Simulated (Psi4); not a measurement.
## Single-point calculation of SnNH₂F

SnNH₂F, computed with MP2/def2-TZVP, RHF, core potentials def2 (Psi4 1.11).

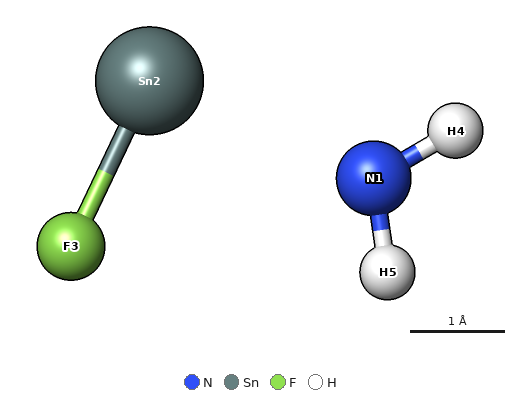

Figure 1. The input geometry (ball-and-stick view, seen on its broad side; atoms are numbered from 1 in the order of the input). Sticks mark near contacts.

**Input file (fh2nsn.py)**
```python
import psi4

psi4.set_memory(1600000000)
psi4.set_num_threads(1)
psi4.core.set_output_file('fh2nsn.out', False)

with open('fh2nsn.xyz') as f:
    atoms = ''.join(f.readlines()[2:])
molecule = psi4.geometry('0 1\n' + atoms + 'symmetry c1')

psi4.set_options({
    'basis': 'def2-TZVP',
    'reference': 'rhf',
    'num_frozen_docc': 6,
})

e_tot = psi4.energy("mp2", molecule=molecule)
print(f'mp2 energy: {e_tot:.10f} Eh')
```

**File fh2nsn.xyz**
```
5
FH2NSn
N     -0.495444     0.660264    -0.938262
Sn     0.338900    -0.053700     1.423200
F      0.966900    -1.775900     0.754300
H     -0.939344     1.534064    -1.174062
H     -0.398744     0.055864    -1.741562
```

Machine: 1 thread of Intel Xeon (Granite Rapids), 64 GiB of memory available, shared host.

Command:
```bash
python fh2nsn.py
```

**The program's output**
```
SCF Algorithm Type (re)set to DF.

   => Loading Basis Set <=

    Name: DEF2-TZVP
    Role: ORBITAL
    Keyword: BASIS

    !!!  WARNING: ECP capability is in beta. Please check occupations closely.  !!!

         ---------------------------------------------------------
                                   SCF
                              RHF Reference
                        1 Threads,   1525 MiB Core
         ---------------------------------------------------------

  ==> Geometry <==

    Molecular point group: c1
    Full point group: C1

    Geometry (in Angstrom), charge = 0, multiplicity = 1:

       Center              X                  Y                   Z               Mass
    ------------   -----------------  -----------------  -----------------  -----------------
         N           -0.822828032350     0.849587809543    -2.028495988446    14.003074004430
         SN           0.011515967650     0.135623809543     0.332966011554   119.902201630000
         F            0.639515967650    -1.586576190457    -0.335933988446    18.998403162730
         H           -1.266728032350     1.723387809543    -2.264295988446     1.007825032230
         H           -0.726128032350     0.245187809543    -2.831795988446     1.007825032230

  Running in c1 symmetry.

  Rotational constants: A =      0.27531  B =      0.15656  C =      0.09980 [cm^-1]
  Rotational constants: A =   8253.44155  B =   4693.40595  C =   2991.98332 [MHz]
  Nuclear repulsion =  112.352592778301158

  Charge       = 0
  Multiplicity = 1
  Electrons    = 40
  Nalpha       = 20
  Nbeta        = 20

  ==> Algorithm <==

  SCF Algorithm Type is DF.
  DIIS enabled.
  MOM disabled.
  Fractional occupation disabled.
  Guess Type is SAD.
  Energy threshold   = 1.00e-08
  Density threshold  = 1.00e-08
  Integral threshold = 1.00e-12

  ==> Primary Basis <==

  Basis Set: DEF2-TZVP
    Blend: DEF2-TZVP
    Number of shells: 46
    Number of basis functions: 124
    Number of Cartesian functions: 143
    Spherical Harmonics?: true
    Max angular momentum: 3

  Core potential: DEF2-TZVP
    Number of shells: 4
    Number of ECP primitives: 18
    Number of ECP core electrons: 28
    Max angular momentum: 3

   => Loading Basis Set <=

    Name: (DEF2-TZVP AUX)
    Role: JKFIT
    Keyword: DF_BASIS_SCF

  ==> Integral Setup <==

  DFHelper Memory: AOs need 0.050 GiB; user supplied 1.118 GiB.
  SCF_SUBTYPE=INCORE selected. In-core MEM_DF algorithm will be used.
  Using in-core AOs.

  ==> MemDFJK: Density-Fitted J/K Matrices <==

    J tasked:                   Yes
    K tasked:                   Yes
    wK tasked:                   No
    Memory [MiB]:              1144
    Algorithm:                 Core
    Schwarz Cutoff:           1E-12
    Mask sparsity (%):       3.7981
    Fitting Condition:        1E-10

   => Auxiliary Basis Set <=

  Basis Set: (DEF2-TZVP AUX)
    Blend: DEF2-UNIVERSAL-JKFIT
    Number of shells: 108
    Number of basis functions: 408
    Number of Cartesian functions: 535
    Spherical Harmonics?: true
    Max angular momentum: 5

  Minimum eigenvalue in the overlap matrix is 4.1758346291E-03.
  Reciprocal condition number of the overlap matrix is 7.5044605550E-04.
    Using symmetric orthogonalization.

  ==> Pre-Iterations <==

  SCF Guess: Superposition of Atomic Densities via on-the-fly atomic UHF (no occupation information).

 WARNING: Atomic UHF is not converging! Try casting from a smaller basis or call Rob at CCMST.
   -------------------------
    Irrep   Nso     Nmo
   -------------------------
     A        124     124
   -------------------------
    Total     124     124
   -------------------------

  ==> Iterations <==

                           Total Energy        Delta E     RMS |[F,P]|

   @DF-RHF iter SAD:  -366.00589560012588   -3.66006e+02   0.00000e+00
   @DF-RHF iter   1:  -368.20415780009574   -2.19826e+00   6.21208e-03 DIIS/ADIIS
   @DF-RHF iter   2:  -368.29102828934191   -8.68705e-02   5.23115e-03 DIIS/ADIIS
   @DF-RHF iter   3:  -368.46026891267962   -1.69241e-01   6.11997e-04 DIIS/ADIIS
   @DF-RHF iter   4:  -368.46341392325633   -3.14501e-03   2.30025e-04 DIIS/ADIIS
   @DF-RHF iter   5:  -368.46400719194889   -5.93269e-04   7.88996e-05 DIIS
   @DF-RHF iter   6:  -368.46410096309825   -9.37711e-05   3.22960e-05 DIIS
   @DF-RHF iter   7:  -368.46412121122307   -2.02481e-05   1.10410e-05 DIIS
   @DF-RHF iter   8:  -368.46412713948706   -5.92826e-06   5.24390e-06 DIIS
   @DF-RHF iter   9:  -368.46412908044340   -1.94096e-06   1.82992e-06 DIIS
   @DF-RHF iter  10:  -368.46412930375038   -2.23307e-07   6.35299e-07 DIIS
   @DF-RHF iter  11:  -368.46412932370498   -1.99546e-08   1.97616e-07 DIIS
   @DF-RHF iter  12:  -368.46412932478512   -1.08014e-09   4.45677e-08 DIIS
   @DF-RHF iter  13:  -368.46412932482389   -3.87672e-11   1.08804e-08 DIIS
   @DF-RHF iter  14:  -368.46412932482633   -2.44427e-12   3.75049e-09 DIIS
  Energy and wave function converged.

  ==> Post-Iterations <==

    Orbital Energies [Eh]
    ---------------------

    Doubly Occupied:

       1A    -26.237986     2A    -15.489629     3A     -5.922891
       4A     -4.114562     5A     -4.108669     6A     -4.105688
       7A     -1.523409     8A     -1.378563     9A     -1.378359
      10A     -1.375000    11A     -1.368843    12A     -1.359191
      13A     -1.026641    14A     -0.666581    15A     -0.600809
      16A     -0.596582    17A     -0.577300    18A     -0.493796
      19A     -0.383710    20A     -0.321645

    Virtual:

      21A     -0.013223    22A      0.040684    23A      0.069494
      24A      0.171250    25A      0.179144    26A      0.193348
      27A      0.218414    28A      0.251109    29A      0.293768
      30A      0.304496    31A      0.315826    32A      0.330854
      33A      0.348806    34A      0.449964    35A      0.564004
      36A      0.605097    37A      0.607818    38A      0.688860
      39A      0.749233    40A      0.776588    41A      0.787673
      42A      0.831002    43A      0.852109    44A      0.854196
      45A      0.858868    46A      0.877628    47A      0.880647
      48A      0.885871    49A      0.978716    50A      0.983502
      51A      0.996794    52A      1.040467    53A      1.160276
      54A      1.198740    55A      1.229889    56A      1.306986
      57A      1.324078    58A      1.333218    59A      1.365225
      60A      1.428356    61A      1.441484    62A      1.541897
      63A      1.569956    64A      1.708843    65A      2.012088
      66A      2.196664    67A      2.206358    68A      2.276290
      69A      2.298387    70A      2.302295    71A      2.373971
      72A      2.443116    73A      2.455455    74A      2.467907
      75A      2.550554    76A      2.553064    77A      2.563169
      78A      2.593479    79A      2.597035    80A      2.671828
      81A      2.695499    82A      2.741946    83A      2.796054
      84A      2.900700    85A      2.948243    86A      2.968294
      87A      3.325694    88A      3.488437    89A      3.569936
      90A      3.726798    91A      3.753848    92A      4.017924
      93A      4.357164    94A      4.412498    95A      4.477530
      96A      4.715899    97A      4.720138    98A      4.865311
      99A      5.077848   100A      5.084912   101A      5.203627
     102A      5.297209   103A      5.357823   104A      5.781885
     105A      6.199526   106A      7.441092   107A      7.442370
     108A      7.449373   109A      7.449860   110A      7.450754
     111A      7.456544   112A      7.471584   113A      8.937347
     114A      8.942343   115A      9.065307   116A      9.078196
     117A      9.320188   118A     32.865391   119A     36.695681
     120A     37.317084   121A     37.387714   122A     37.479225
     123A     58.651225   124A    113.954401

    Final Occupation by Irrep:
              A
    DOCC [    20 ]
    NA   [    20 ]
    NB   [    20 ]

  @DF-RHF Final Energy:  -368.46412932482633

   => Energetics <=

    Nuclear Repulsion Energy =            112.3525927783011582
    One-Electron Energy =                -815.5737366622574882
    Two-Electron Energy =                 334.7570145591299706
    Total Energy =                       -368.4641293248263310

Computation Completed

Properties will be evaluated at   0.000000,   0.000000,   0.000000 [a0]

Properties computed using the SCF density matrix

 Multipole Moments:

 ------------------------------------------------------------------------------------
     Multipole            Electronic (a.u.)      Nuclear  (a.u.)        Total (a.u.)
 ------------------------------------------------------------------------------------

 L = 1.  Multiply by 2.5417464519 to convert [e a0] to [Debye]
 Dipole X            :          3.3329350           -3.2950347            0.0379002
 Dipole Y            :          7.0758125           -6.3868427            0.6889698
 Dipole Z            :         29.9312362          -28.3340197            1.5972165
 Magnitude           :                                                    1.7398897

 ------------------------------------------------------------------------------------

	total time  =          2 seconds =       0.03 minutes

  //>>>>>>>>>>>>>>>>>>>>>>>>>>>>>>>>>>>//
  //               DFMP2               //
  //<<<<<<<<<<<<<<<<<<<<<<<<<<<<<<<<<<<//

   => Loading Basis Set <=

    Name: (DEF2-TZVP AUX)
    Role: RIFIT
    Keyword: DF_BASIS_MP2

	 --------------------------------------------------------
	                          DF-MP2
	      2nd-Order Density-Fitted Moller-Plesset Theory
	              RMP2 Wavefunction,   1 Threads

	 --------------------------------------------------------

   => Auxiliary Basis Set <=

  Basis Set: (DEF2-TZVP AUX)
    Blend: DEF2-TZVP-RI
    Number of shells: 96
    Number of basis functions: 366
    Number of Cartesian functions: 486
    Spherical Harmonics?: true
    Max angular momentum: 5

	 --------------------------------------------------------
	                 NBF =   124, NAUX =   366
	 --------------------------------------------------------
	   CLASS    FOCC     OCC    AOCC    AVIR     VIR    FVIR
	   PAIRS       6      20      14     104     104       0
	 --------------------------------------------------------

	-----------------------------------------------------------
	 ==================> DF-MP2 Energies <====================
	-----------------------------------------------------------
	 Reference Energy          =    -368.4641293248263310 [Eh]
	 Singles Energy            =      -0.0000000000000000 [Eh]
	 Same-Spin Energy          =      -0.2246097298677578 [Eh]
	 Opposite-Spin Energy      =      -0.5534131402317315 [Eh]
	 Correlation Energy        =      -0.7780228700994893 [Eh]
	 Total Energy              =    -369.2421521949258363 [Eh]
	-----------------------------------------------------------
	 ================> DF-SCS-MP2 Energies <==================
	-----------------------------------------------------------
	 SCS Same-Spin Scale       =       0.3333333333333333 [-]
	 SCS Opposite-Spin Scale   =       1.2000000000000000 [-]
	 SCS Same-Spin Energy      =      -0.0748699099559193 [Eh]
	 SCS Opposite-Spin Energy  =      -0.6640957682780778 [Eh]
	 SCS Correlation Energy    =      -0.7389656782339971 [Eh]
	 SCS Total Energy          =    -369.2030950030603549 [Eh]
	-----------------------------------------------------------

	total time  =          0 seconds =       0.00 minutes
```

**Standard output**
```
mp2 energy: -369.2421521949 Eh
```

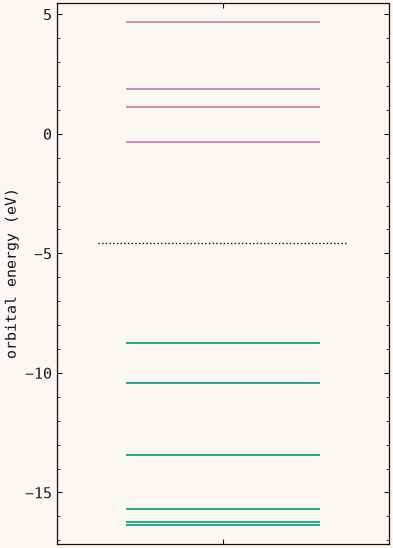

Figure 2. Orbital energies near the frontier (SCF reference); the dotted line parts filled from empty levels, and levels within 0.02 eV of each other stand side by side. Highest filled −8.75 eV, lowest empty −0.36 eV, 8.39 eV apart.

**Results in brief**

| quantity | value |
| --- | --- |
| outcome | converged |
| total energy | −369.242152 hartree |
| SCF energy | −368.464129 hartree |
| MP2 energy | −369.242152 hartree |
| correlation energy | −0.778023 hartree |
| basis functions | 124 |
| HOMO of the SCF reference | −8.75 eV |
| LUMO of the SCF reference | −0.36 eV |
| wall time | 2.8 s |
| peak memory | 0.24 GiB |
